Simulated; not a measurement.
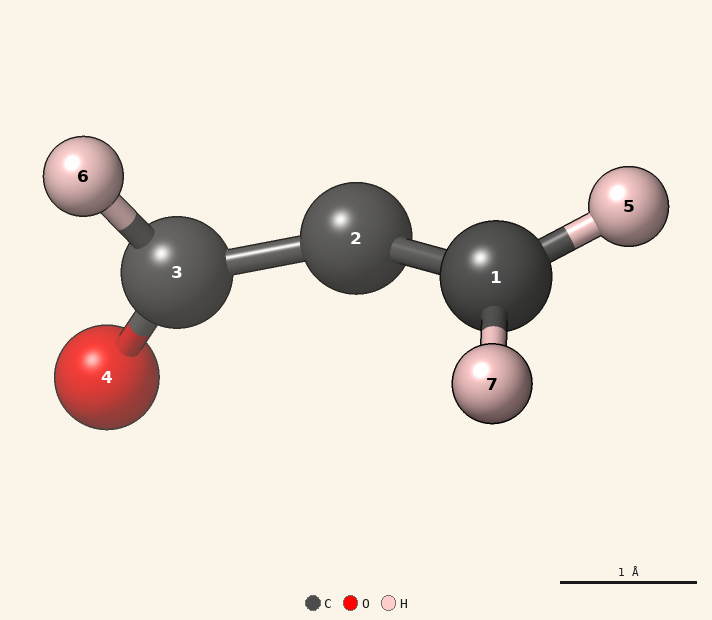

Orthographic view. Distant atoms are faded towards the background colour. Charge −1, singlet. The geometry was computed by an optimisation with PBE-D4/def2-SVPD. No frequency run is at hand to confirm it as a minimum.

Write a Z-matrix (Å, degrees) in the order of the atom numbers, with these reference atoms: 2 to 1; 3 to 2, 1; 4 to 3, 2, 1; 5 to 1, 2, 3; 6 to 3, 4, 2; 7 to 1, 5, 2.

```
C  
C    1   1.335
C    2   1.384   1   146.7
O    3   1.276   2   130.7   1   -96.5
H    1   1.112   2   123.0   3  -176.8
H    3   1.145   4   118.1   2   172.3
H    1   1.118   5   113.6   2   178.9
```

Timing: the run behind this (7 atoms in its input) needed 27 s on 2 threads of Arm Neoverse V1. The host was shared with other jobs. The program was a development build.
